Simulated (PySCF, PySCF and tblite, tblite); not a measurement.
# C₅H₄BBrO₂: a path driven as rotation about a bond, and NMR exchange, part 2 of 2

PySCF and tblite. Atoms count from 0. Earlier steps stand in the parts before.

### Step 8. Shieldings, end: PBE0/pcSseg-1

What the job is given:

```
{"job": {"kind": "nmr", "xc": "PBE0", "basis": "pcSseg-1", "pop": false}, "charge": 0, "multiplicity": 1}
C     -2.965183    -0.809039     0.084890
C     -1.978415    -0.171433    -0.154710
C     -0.835720     0.627478    -0.415010
Br    -1.142352     2.523839     0.201197
C      0.096862     0.412501    -1.537696
C      0.578884     0.111930    -0.351715
B      1.710231    -0.280481     0.659535
O      2.658599    -1.182644     0.340391
O      1.768187     0.281144     1.877705
H     -3.818766    -1.384656     0.283611
H      0.213350     0.538332    -2.585841
H      2.618898    -1.570757    -0.531239
H      1.093083     0.923434     2.095327
```

What it wrote:

```text
coarse grid: 58664 points
cycle   1  E = -2941.1516465047  dE =  4.180e-01  |g| = 1.132e+00  |ddm| = 3.781e+00
cycle   2  E = -2940.9720995534  dE =  1.795e-01  |g| = 1.382e+00  |ddm| = 1.889e+00
cycle   3  E = -2941.3018573710  dE = -3.298e-01  |g| = 2.932e-01  |ddm| = 1.386e+00
cycle   4  E = -2941.3139547019  dE = -1.210e-02  |g| = 1.569e-01  |ddm| = 3.555e-01
cycle   5  E = -2941.3196575441  dE = -5.703e-03  |g| = 3.779e-02  |ddm| = 1.437e-01
cycle   6  E = -2941.3199507613  dE = -2.932e-04  |g| = 7.668e-03  |ddm| = 3.325e-02
cycle   7  E = -2941.3199651886  dE = -1.443e-05  |g| = 2.122e-03  |ddm| = 1.470e-02
cycle   8  E = -2941.3199662618  dE = -1.073e-06  |g| = 7.983e-04  |ddm| = 3.784e-03
final grid: 124232 points
cycle   9  E = -2941.3199945354  dE =  2.039e-07  |g| = 1.285e-03  |ddm| = 3.159e-03
cycle  10  E = -2941.3199936619  dE =  8.735e-07  |g| = 2.293e-03  |ddm| = 2.998e-03
cycle  11  E = -2941.3199949263  dE = -1.264e-06  |g| = 1.885e-04  |ddm| = 1.936e-03
cycle  12  E = -2941.3199949345  dE = -8.238e-09  |g| = 3.014e-05  |ddm| = 1.896e-04
cycle  13  E = -2941.3199949347  dE = -1.464e-10  |g| = 8.061e-06  |ddm| = 2.720e-05
converged SCF energy = -2941.3199949347

GIAO shielding tensors (ppm)
atom      isotropic    diamagn.    paramagn.     s11        s22        s33       span
  0 C      108.443     257.999    -149.557     42.453     55.543    227.332    184.879
  1 C       96.337     253.173    -156.836    -10.944      0.185    299.768    310.712
  2 C      139.583     241.960    -102.377     89.055     96.529    233.165    144.110
  3 Br    1739.785    3121.857   -1382.072    703.650   1529.117   2986.588   2282.938
  4 C       45.102     256.672    -211.570    -90.219     56.893    168.633    258.853
  5 C       49.314     255.834    -206.520    -77.899     45.389    180.452    258.351
  6 B       77.481     193.592    -116.111     54.979     80.946     96.518     41.539
  7 O      200.464     383.202    -182.738     75.402    248.995    276.996    201.593
  8 O      204.410     384.170    -179.760     75.267    248.998    288.965    213.699
  9 H       29.615      33.843      -4.229     24.536     25.258     39.050     14.514
 10 H       23.652      33.033      -9.381     20.770     24.649     25.536      4.766
 11 H       27.250      31.121      -3.871     21.512     25.313     34.925     13.413
 12 H       26.362      31.588      -5.226     19.413     25.253     34.419     15.007
```

It took 24 s on 1 thread of Arm Neoverse V2, shared host; peak memory 0.96 GiB.

In short: HOMO -7.53 eV, LUMO -1.63 eV; dipole 3.01 D.

### Step 9. Barriers, rates and exchange

What the job is given:

```
{"job": {"smiles": "C#CC1(Br)C=C1B(O)O", "charge": 0, "mult": 1, "motion": "rotation", "what": "boronate", "atoms": [6, 7], "drives": [{"terms": [["t", [5, 6, 7, 11], 0.5], ["t", [8, 6, 7, 11], 0.5]], "by": 180, "n": 12}], "study": "path", "level": {"kind": "nmr", "xc": "PBE0", "basis": "pcSseg-1"}, "fields": [80, 500, 700], "first": 4, "seed": 904, "kind": "path"}, "charge": 0, "multiplicity": 1}
C     -3.026927    -0.817584    -0.006349
C     -2.038247    -0.169062    -0.205779
C     -0.898582     0.649103    -0.408787
Br    -1.156049     2.439691     0.491930
C     -0.016107     0.597528    -1.587521
C      0.513695     0.131509    -0.479207
B      1.665056    -0.367712     0.439531
O      2.440841    -1.372562     0.000140
O      1.889194     0.186558     1.653230
H     -3.880657    -1.405320     0.152284
H      0.063843     0.867134    -2.611264
H      3.129638    -1.634575     0.612837
H      1.309914     0.895778     1.931227
```

What it wrote:

```text
stationary points (kcal/mol above the start)
  n  kind          group   xTB      DFT    lowest mode
  0  minimum      C1       0.00     0.00      26.7
  1  saddle       C1      11.48    10.62    -633.8
  2  minimum      C1       4.20     2.47      20.9

GFN2-xTB energies: T/K, barrier G, reaction G (kcal/mol), k forward, k back (1/s)
 150.00    10.20     4.00    0.00423   2.84e+03
 200.00    10.21     3.98       29.4   6.63e+05
 250.00    10.21     3.97    6.2e+03   1.82e+07
 298.15    10.22     3.94   2.02e+05   1.57e+08
 350.00    10.23     3.92      3e+06    8.4e+08
 400.00    10.24     3.89   2.11e+07   2.83e+09
 500.00    10.29     3.84    3.3e+08   1.57e+10

PBE0/pcSseg-1 + D3(BJ) energies: T/K, barrier G, reaction G (kcal/mol), k forward, k back (1/s)
 150.00     9.34     2.27     0.0774        158
 200.00     9.34     2.26        260    7.6e+04
 250.00     9.34     2.24   3.55e+04   3.21e+06
 298.15     9.35     2.22   8.72e+05   3.68e+07
 350.00     9.36     2.19   1.04e+07   2.44e+08
 400.00     9.38     2.17   6.27e+07   9.57e+08
 500.00     9.43     2.11   7.89e+08   6.61e+09
```

Barriers by level (kcal/mol; entropies in cal/(mol K)). Zero-point and thermal terms come from xTB in every row. ΔG‡ leaves symmetry out; the rate counts one path; effective ΔG‡, where given, is the barrier that would give that rate by Eyring's equation alone:

```
                 level    ΔE‡  with zero-point    ΔH‡   ΔS‡  ΔG‡ (298 K)  ΔE of reaction  k at 298 K (1/s)  effective ΔG‡
              GFN2-xTB  11.48            10.21  10.17  -0.2        10.22            4.20             2e+05          10.22
PBE0/pcSseg-1 + D3(BJ)  10.62             9.34   9.30  -0.2         9.35            2.47           8.7e+05           9.35
```

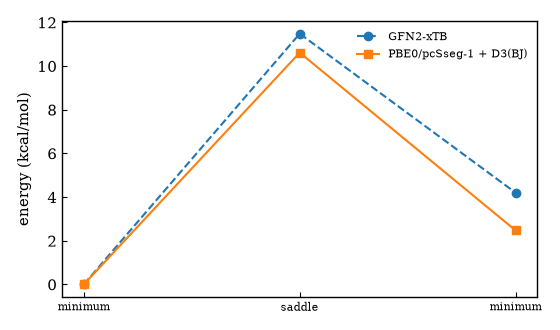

The xTB stationary points, at both levels.

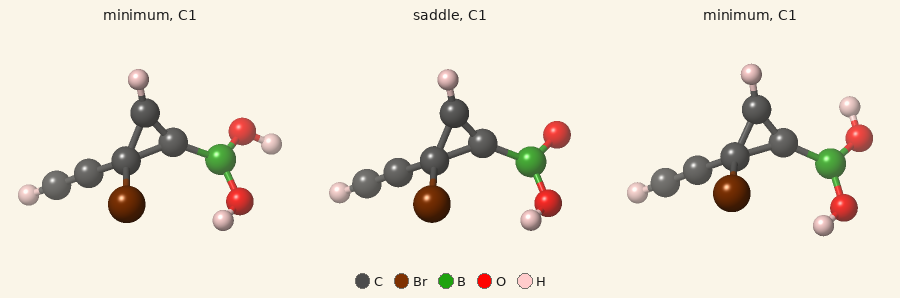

The stationary points in order.

Sites that the driver pairs across this motion, and where their lines would merge (no couplings; faster rotations or exchange between molecules can average them sooner):

```
nucleus        sites: shielding (ppm)  proton frequency (MHz)  spread (Hz)  coalescence (K)  lines at 298 K
    ¹⁷O    O7: 212.9; O7 (end): 200.5                     700         1183        not given               –
    ¹⁷O    O8: 210.4; O8 (end): 204.4                     700          566        not given               –
    ¹³C    C2: 137.2; C2 (end): 139.6                     700          421        not given               –
    ¹¹B      B6: 76.5; B6 (end): 77.5                     700          212        not given               –
    ¹³C      C4: 46.2; C4 (end): 45.1                     700          200        not given               –
    ¹³C      C5: 48.8; C5 (end): 49.3                     700           95        not given               –
     ¹H  H11: 27.14; H11 (end): 27.25                     700           79        not given               –
     ¹H  H12: 26.41; H12 (end): 26.36                     700           32        not given               –
```

A dash: the driver gave no coalescence for this row (it judged the minor form too scarce).

Rows that set an atom against itself at the end compare its shielding in the two forms.

Lines of quadrupolar nuclei are broad, so their coalescence could hardly be seen.

### Step 10. Shieldings, start: LC-wPBE/pcSseg-1

What the job is given:

```
{"job": {"kind": "nmr", "xc": "LC-wPBE", "basis": "pcSseg-1", "pop": false}, "charge": 0, "multiplicity": 1}
C     -3.026927    -0.817584    -0.006349
C     -2.038247    -0.169062    -0.205779
C     -0.898582     0.649103    -0.408787
Br    -1.156049     2.439691     0.491930
C     -0.016107     0.597528    -1.587521
C      0.513695     0.131509    -0.479207
B      1.665056    -0.367712     0.439531
O      2.440841    -1.372562     0.000140
O      1.889194     0.186558     1.653230
H     -3.880657    -1.405320     0.152284
H      0.063843     0.867134    -2.611264
H      3.129638    -1.634575     0.612837
H      1.309914     0.895778     1.931227
```

What it wrote:

```text
coarse grid: 58664 points
cycle   1  E = -2941.2439921872  dE =  7.790e-01  |g| = 1.181e+00  |ddm| = 3.659e+00
cycle   2  E = -2941.2840361712  dE = -4.004e-02  |g| = 9.741e-01  |ddm| = 1.450e+00
cycle   3  E = -2941.4340451730  dE = -1.500e-01  |g| = 1.696e-01  |ddm| = 7.461e-01
cycle   4  E = -2941.4390074080  dE = -4.962e-03  |g| = 6.442e-02  |ddm| = 1.737e-01
cycle   5  E = -2941.4398436766  dE = -8.363e-04  |g| = 2.126e-02  |ddm| = 6.677e-02
cycle   6  E = -2941.4399699405  dE = -1.263e-04  |g| = 6.048e-03  |ddm| = 3.279e-02
cycle   7  E = -2941.4399801426  dE = -1.020e-05  |g| = 1.518e-03  |ddm| = 1.257e-02
cycle   8  E = -2941.4399816567  dE = -1.514e-06  |g| = 6.876e-04  |ddm| = 6.221e-03
final grid: 124232 points
cycle   9  E = -2941.4400517930  dE = -2.812e-07  |g| = 7.382e-04  |ddm| = 3.283e-03
cycle  10  E = -2941.4400518291  dE = -3.612e-08  |g| = 7.511e-04  |ddm| = 1.357e-03
cycle  11  E = -2941.4400519478  dE = -1.187e-07  |g| = 7.032e-05  |ddm| = 5.720e-04
cycle  12  E = -2941.4400519525  dE = -4.697e-09  |g| = 4.866e-05  |ddm| = 2.557e-04
cycle  13  E = -2941.4400519539  dE = -1.430e-09  |g| = 1.461e-05  |ddm| = 1.661e-04
cycle  14  E = -2941.4400519540  dE = -1.010e-10  |g| = 5.503e-06  |ddm| = 3.840e-05
converged SCF energy = -2941.4400519540

GIAO shielding tensors (ppm)
atom      isotropic    diamagn.    paramagn.     s11        s22        s33       span
  0 C      107.721     256.862    -149.142     39.639     49.403    234.119    194.479
  1 C       98.364     255.911    -157.547     -9.412      0.028    304.477    313.889
  2 C      149.027     240.749     -91.722     98.780    108.407    239.895    141.115
  3 Br    1799.004    3121.966   -1322.963    756.343   1611.261   3029.408   2273.065
  4 C       47.398     256.303    -208.905    -98.420     67.436    173.177    271.597
  5 C       49.984     254.125    -204.141    -88.570     51.898    186.624    275.195
  6 B       76.262     193.053    -116.792     54.654     75.760     98.371     43.717
  7 O      221.482     383.784    -162.303    122.046    253.618    288.781    166.735
  8 O      220.953     386.357    -165.405    107.643    261.586    293.629    185.987
  9 H       29.704      33.383      -3.679     24.472     25.076     39.564     15.092
 10 H       23.735      32.342      -8.607     20.641     24.290     26.274      5.633
 11 H       27.123      27.980      -0.856     21.148     22.766     37.456     16.307
 12 H       26.485      31.756      -5.271     18.882     25.083     35.491     16.609
```

It took 43 s on 1 thread of Arm Neoverse V2, shared host; peak memory 0.93 GiB.

In short: HOMO -10.13 eV, LUMO 0.96 eV; dipole 1.54 D.

### Step 11. Single-point energy, saddle of leg 1: LC-wPBE/pcSseg-1

What the job is given:

```
{"job": {"kind": "sp", "xc": "LC-wPBE", "basis": "pcSseg-1", "pop": false}, "charge": 0, "multiplicity": 1}
C     -2.935981    -0.912128    -0.003559
C     -1.977830    -0.216853    -0.194950
C     -0.872798     0.648755    -0.391375
Br    -1.220334     2.439665     0.476513
C      0.031520     0.613079    -1.553278
C      0.562686     0.184720    -0.429596
B      1.727109    -0.255456     0.522009
O      2.619065    -1.200280     0.132404
O      1.900249     0.375543     1.692451
H     -3.764854    -1.536117     0.148228
H      0.118824     0.878796    -2.577488
H      2.490060    -2.129454     0.273990
H      1.322282     1.109730     1.904651
```

What it wrote:

```text
coarse grid: 58664 points
cycle   1  E = -2941.2199117666  dE =  7.798e-01  |g| = 1.199e+00  |ddm| = 3.664e+00
cycle   2  E = -2941.2519106105  dE = -3.200e-02  |g| = 1.015e+00  |ddm| = 1.511e+00
cycle   3  E = -2941.4165515230  dE = -1.646e-01  |g| = 1.745e-01  |ddm| = 7.951e-01
cycle   4  E = -2941.4217623336  dE = -5.211e-03  |g| = 6.431e-02  |ddm| = 1.718e-01
cycle   5  E = -2941.4225820388  dE = -8.197e-04  |g| = 2.161e-02  |ddm| = 6.743e-02
cycle   6  E = -2941.4227102190  dE = -1.282e-04  |g| = 6.303e-03  |ddm| = 3.262e-02
cycle   7  E = -2941.4227223334  dE = -1.211e-05  |g| = 1.738e-03  |ddm| = 1.296e-02
cycle   8  E = -2941.4227239617  dE = -1.628e-06  |g| = 7.935e-04  |ddm| = 6.128e-03
final grid: 124232 points
cycle   9  E = -2941.4226761935  dE = -3.005e-07  |g| = 8.152e-04  |ddm| = 3.495e-03
cycle  10  E = -2941.4226762263  dE = -3.279e-08  |g| = 8.400e-04  |ddm| = 1.504e-03
cycle  11  E = -2941.4226763664  dE = -1.401e-07  |g| = 7.884e-05  |ddm| = 6.235e-04
cycle  12  E = -2941.4226763719  dE = -5.474e-09  |g| = 5.579e-05  |ddm| = 2.811e-04
cycle  13  E = -2941.4226763737  dE = -1.786e-09  |g| = 1.805e-05  |ddm| = 1.889e-04
cycle  14  E = -2941.4226763738  dE = -1.482e-10  |g| = 6.409e-06  |ddm| = 4.260e-05
converged SCF energy = -2941.4226763738
```

It took 26 s on 1 thread of Arm Neoverse V2, shared host; peak memory 0.76 GiB.

In short: HOMO -10.12 eV, LUMO 0.80 eV; dipole 2.35 D.

### Step 12. Shieldings, end: LC-wPBE/pcSseg-1

What the job is given:

```
{"job": {"kind": "nmr", "xc": "LC-wPBE", "basis": "pcSseg-1", "pop": false}, "charge": 0, "multiplicity": 1}
C     -2.965183    -0.809039     0.084890
C     -1.978415    -0.171433    -0.154710
C     -0.835720     0.627478    -0.415010
Br    -1.142352     2.523839     0.201197
C      0.096862     0.412501    -1.537696
C      0.578884     0.111930    -0.351715
B      1.710231    -0.280481     0.659535
O      2.658599    -1.182644     0.340391
O      1.768187     0.281144     1.877705
H     -3.818766    -1.384656     0.283611
H      0.213350     0.538332    -2.585841
H      2.618898    -1.570757    -0.531239
H      1.093083     0.923434     2.095327
```

What it wrote:

```text
coarse grid: 58664 points
cycle   1  E = -2941.2301604260  dE =  7.851e-01  |g| = 1.199e+00  |ddm| = 3.669e+00
cycle   2  E = -2941.2589553712  dE = -2.879e-02  |g| = 1.029e+00  |ddm| = 1.588e+00
cycle   3  E = -2941.4295909494  dE = -1.706e-01  |g| = 1.778e-01  |ddm| = 8.681e-01
cycle   4  E = -2941.4349973640  dE = -5.406e-03  |g| = 6.325e-02  |ddm| = 1.700e-01
cycle   5  E = -2941.4357831361  dE = -7.858e-04  |g| = 2.257e-02  |ddm| = 6.806e-02
cycle   6  E = -2941.4359187557  dE = -1.356e-04  |g| = 6.433e-03  |ddm| = 3.240e-02
cycle   7  E = -2941.4359315369  dE = -1.278e-05  |g| = 1.714e-03  |ddm| = 1.336e-02
cycle   8  E = -2941.4359332240  dE = -1.687e-06  |g| = 7.603e-04  |ddm| = 6.150e-03
final grid: 124232 points
cycle   9  E = -2941.4359648809  dE = -3.946e-07  |g| = 7.845e-04  |ddm| = 3.356e-03
cycle  10  E = -2941.4359648395  dE =  4.136e-08  |g| = 8.093e-04  |ddm| = 1.486e-03
cycle  11  E = -2941.4359650675  dE = -2.279e-07  |g| = 7.722e-05  |ddm| = 6.230e-04
cycle  12  E = -2941.4359650736  dE = -6.151e-09  |g| = 5.686e-05  |ddm| = 3.013e-04
cycle  13  E = -2941.4359650755  dE = -1.851e-09  |g| = 1.804e-05  |ddm| = 1.857e-04
cycle  14  E = -2941.4359650756  dE = -1.410e-10  |g| = 6.479e-06  |ddm| = 4.054e-05
converged SCF energy = -2941.4359650756

GIAO shielding tensors (ppm)
atom      isotropic    diamagn.    paramagn.     s11        s22        s33       span
  0 C      107.919     256.950    -149.030     39.517     49.001    235.240    195.723
  1 C       98.427     256.399    -157.972     -9.262      0.347    304.197    313.460
  2 C      151.385     239.994     -88.610    102.048    111.132    240.974    138.925
  3 Br    1787.770    3121.548   -1333.779    749.418   1588.759   3025.132   2275.714
  4 C       45.838     256.693    -210.854   -101.161     65.027    173.650    274.811
  5 C       50.232     257.169    -206.937    -87.517     53.661    184.551    272.068
  6 B       77.326     193.152    -115.826     53.533     80.427     98.018     44.485
  7 O      211.891     383.578    -171.688     92.361    258.254    285.058    192.696
  8 O      215.296     384.555    -169.259     90.936    258.458    296.493    205.556
  9 H       29.723      33.488      -3.765     24.487     25.051     39.633     15.146
 10 H       23.744      32.816      -9.072     20.604     24.354     26.275      5.672
 11 H       27.285      31.199      -3.914     21.398     25.261     35.197     13.798
 12 H       26.451      31.749      -5.298     19.347     25.253     34.753     15.406
```

Wall time 42 s (1 thread of Arm Neoverse V2, shared host); peak memory 0.97 GiB.

Key values: HOMO -10.21 eV, LUMO 0.68 eV; dipole 3.07 D.

### Step 13. Second level: LC-wPBE/pcSseg-1 + D3(BJ)

What the job is given:

```
{"job": {"smiles": "C#CC1(Br)C=C1B(O)O", "charge": 0, "mult": 1, "motion": "rotation", "what": "boronate", "atoms": [6, 7], "drives": [{"terms": [["t", [5, 6, 7, 11], 0.5], ["t", [8, 6, 7, 11], 0.5]], "by": 180, "n": 12}], "study": "path", "level": {"kind": "nmr", "xc": "LC-wPBE", "basis": "pcSseg-1", "wide": true}, "fields": [80, 500, 700], "first": 4, "seed": 904, "kind": "pathvar"}, "charge": 0, "multiplicity": 1}
C     -3.026927    -0.817584    -0.006349
C     -2.038247    -0.169062    -0.205779
C     -0.898582     0.649103    -0.408787
Br    -1.156049     2.439691     0.491930
C     -0.016107     0.597528    -1.587521
C      0.513695     0.131509    -0.479207
B      1.665056    -0.367712     0.439531
O      2.440841    -1.372562     0.000140
O      1.889194     0.186558     1.653230
H     -3.880657    -1.405320     0.152284
H      0.063843     0.867134    -2.611264
H      3.129638    -1.634575     0.612837
H      1.309914     0.895778     1.931227
```

What it wrote:

```text
stationary points (kcal/mol above the start)
  n  kind          group   xTB      DFT    lowest mode
  0  minimum      C1       0.00     0.00      26.7
  1  saddle       C1      11.48    10.89    -633.8
  2  minimum      C1       4.20     2.52      20.9

GFN2-xTB energies: T/K, barrier G, reaction G (kcal/mol), k forward, k back (1/s)
 150.00    10.20     4.00    0.00423   2.84e+03
 200.00    10.21     3.98       29.4   6.63e+05
 250.00    10.21     3.97    6.2e+03   1.82e+07
 298.15    10.22     3.94   2.02e+05   1.57e+08
 350.00    10.23     3.92      3e+06    8.4e+08
 400.00    10.24     3.89   2.11e+07   2.83e+09
 500.00    10.29     3.84    3.3e+08   1.57e+10

PBE0/pcSseg-1 + D3(BJ) energies: T/K, barrier G, reaction G (kcal/mol), k forward, k back (1/s)
 150.00     9.34     2.27     0.0774        158
 200.00     9.34     2.26        260    7.6e+04
 250.00     9.34     2.24   3.55e+04   3.21e+06
 298.15     9.35     2.22   8.72e+05   3.68e+07
 350.00     9.36     2.19   1.04e+07   2.44e+08
 400.00     9.38     2.17   6.27e+07   9.57e+08
 500.00     9.43     2.11   7.89e+08   6.61e+09

LC-wPBE/pcSseg-1 + D3(BJ) energies: T/K, barrier G, reaction G (kcal/mol), k forward, k back (1/s)
 150.00     9.61     2.32     0.0308         74
 200.00     9.61     2.30        130    4.3e+04
 250.00     9.62     2.29   2.04e+04   2.03e+06
 298.15     9.62     2.27   5.49e+05   2.51e+07
 350.00     9.64     2.24   7.02e+06   1.76e+08
 400.00     9.65     2.21   4.44e+07    7.2e+08
 500.00     9.70     2.16   5.98e+08   5.26e+09
```

Barriers by level (kcal/mol; entropies in cal/(mol K)). Zero-point and thermal terms come from xTB in every row. ΔG‡ leaves symmetry out; the rate counts one path; effective ΔG‡, where given, is the barrier that would give that rate by Eyring's equation alone:

```
                    level    ΔE‡  with zero-point    ΔH‡   ΔS‡  ΔG‡ (298 K)  ΔE of reaction  k at 298 K (1/s)  effective ΔG‡
                 GFN2-xTB  11.48            10.21  10.17  -0.2        10.22            4.20             2e+05          10.22
   PBE0/pcSseg-1 + D3(BJ)  10.62             9.34   9.30  -0.2         9.35            2.47           8.7e+05           9.35
LC-wPBE/pcSseg-1 + D3(BJ)  10.89             9.62   9.58  -0.2         9.62            2.52           5.5e+05           9.62
```

### Step 14. What came out

This closing draws on all 2 parts.

```
                        quantity                              value
barrier (PBE0/pcSseg-1 + D3(BJ))  ΔE‡ 10.6, ΔG‡(298 K) 9.3 kcal/mol
              barrier (GFN2-xTB)                  ΔE‡ 11.5 kcal/mol
                   rate at 298 K                        8.7e+05 s⁻¹
                 end of the path        2.5 kcal/mol from the start
```

In words: The barrier is 10.6 kcal/mol at the DFT level (xTB: 11.5); with thermal terms and the count of paths the DFT value gives a rate of 8.7e+05 s⁻¹ at 298 K. An error of 1.4 kcal/mol changes that rate tenfold. LC-wPBE/pcSseg-1 + D3(BJ) moves the barrier from 10.6 to 10.9 kcal/mol.
